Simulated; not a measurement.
GeH/GeH (chair bilayer), computed twice by G0W0.

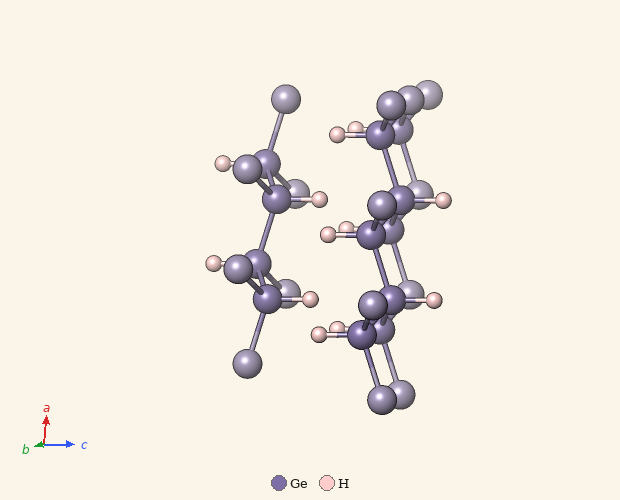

The structure (germanium purple, hydrogen pink). 2×1×1 cells are drawn. Some periodic images of atoms are drawn too.

The cell holds 8 atoms: 4 Ge and 4 H. Cell: a = 4.003 Å, b = 4.003 Å, c = 39.800 Å, α = 90.0°, β = 90.0°, γ = 120.0°. Regions: layer 1 (GeH), 4 atoms (2 Ge and 2 H); layer 2 (GeH), 4 atoms (2 Ge and 2 H). Vacuum lies along c.

```xyz
8
Lattice="4.0028 0.0000 0.0000 -2.0014 3.4665 0.0000 0.0000 0.0000 39.8000" Properties=species:S:1:pos:R:3
Ge    0.0000    2.3110   18.0333
Ge    2.0014    1.1555   17.3051
H     0.0000    2.3110   19.5761
H     2.0014    1.1555   15.7585
Ge    0.0000    2.3110   22.4947
Ge    0.0000    0.0000   21.7663
H     0.0000    2.3110   24.0415
H     0.0000    0.0000   20.2223
```

The structure was relaxed with PBEsol-D3(BJ). The runs that relaxed it are not among those shown.

The first (start PBEsol, 6×6×1 mesh, 511 empty bands, screening to 55 eV, PAW set soft_1 files; 4 threads of Arm Neoverse V1, shared host) gave, on its mesh: starting gap 1.08 eV, G0W0 gap 2.06 eV, mean of 1 + 4πα/V (set by the cell height) 4.26, 9.6 min.

Q: The second changes empty bands from 511 to 206 and screening cutoff (eV) from 55.0 to 30. What does it give?

It gave: starting gap 1.08 eV, G0W0 gap 1.89 eV, mean of 1 + 4πα/V (set by the cell height) 4.43, 1.9 min. The G0W0 gap moves by −0.17 eV, +0.00 eV from the start and −0.17 eV from the correction. Σc changes by +0.35 eV at the valence top and +0.18 eV at the conduction bottom, and Σx − Vxc between them by −0.0001 eV.

Limits: not at the basis limit; coarse mesh for a sheet; no spin-orbit coupling.

[Paths, hosts, dates, memory and timing lines, banners, echoed tables and standing remarks are left out of the program output.]

[Logs are printed without paths, hosts, clocks, repeated set-up lines and the standing remarks that a program may print on its own settings, such as how far it seeks lower states.]

[Runs of the session that timed out or met a known fault of the program may be left out.]

[Cells called generated may have been cut or substituted from an entry of the Crystallography Open Database or the Materials Project.]

[Hosts, paths, dates, database ids (printed as entryN), source tags and the programs' standing remarks are cut or masked in the printed files.]
